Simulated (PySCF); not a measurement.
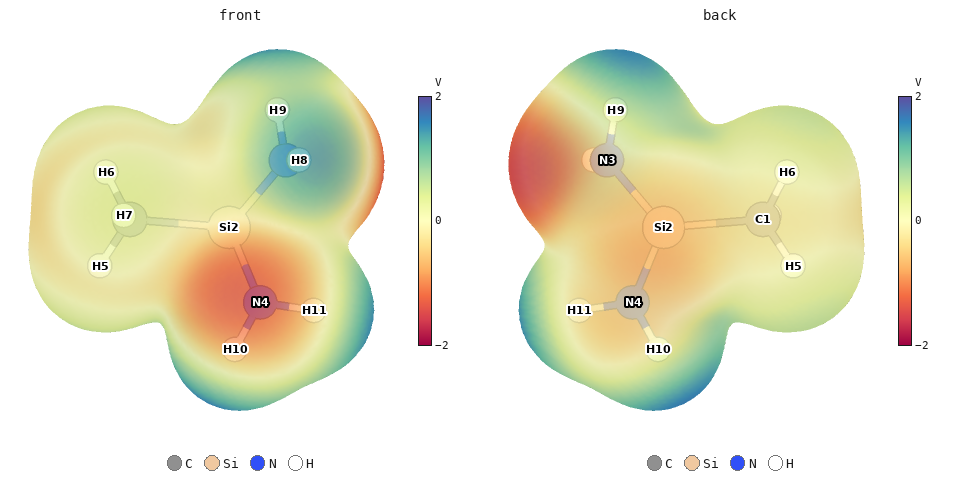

*CH7N2Si (doublet). The molecular electrostatic potential painted on the density surface at 0.002 e/bohr³, seen from the front and from behind; the colour scale runs from red (negative) to blue (positive).*

Geometry: GFN2-xTB.

Computed with UKS B3LYP, pcH-1 on C H N Si, non-relativistic, mean-field spin-orbit, GIAO in PySCF.

Input file:

```
{"job": {"kind": "epr", "basis": "pcH-1"}, "charge": 0, "multiplicity": 2}
C     -0.989820    -1.043211     0.679227
Si     0.358403     0.297943     0.497604
N      1.763784    -0.110737    -0.424205
N     -0.364355     1.564507    -0.449068
H     -1.855645    -0.667527     1.214839
H     -0.617830    -1.910481     1.216198
H     -1.322014    -1.372255    -0.304095
H      1.671476    -0.145840    -1.431355
H      2.347011    -0.865868    -0.104125
H     -1.229148     1.966745    -0.127026
H      0.243563     2.289395    -0.793957
```

Launched as:

```sh
OMP_NUM_THREADS=1 python probes_run.py task.json out
```

### Describe the electrostatic potential map.

The most negative region (about −1.6 V) lies over N3, the most positive (about +1.6 V) over H9 and H10. N3 is a likely acceptor of a hydrogen bond.

Timing: the PySCF run behind this (11 atoms in its input) took 22 s of wall time on one thread of Arm Neoverse V1, with a peak memory of 0.69 GiB. The host was shared, so the time is rough.
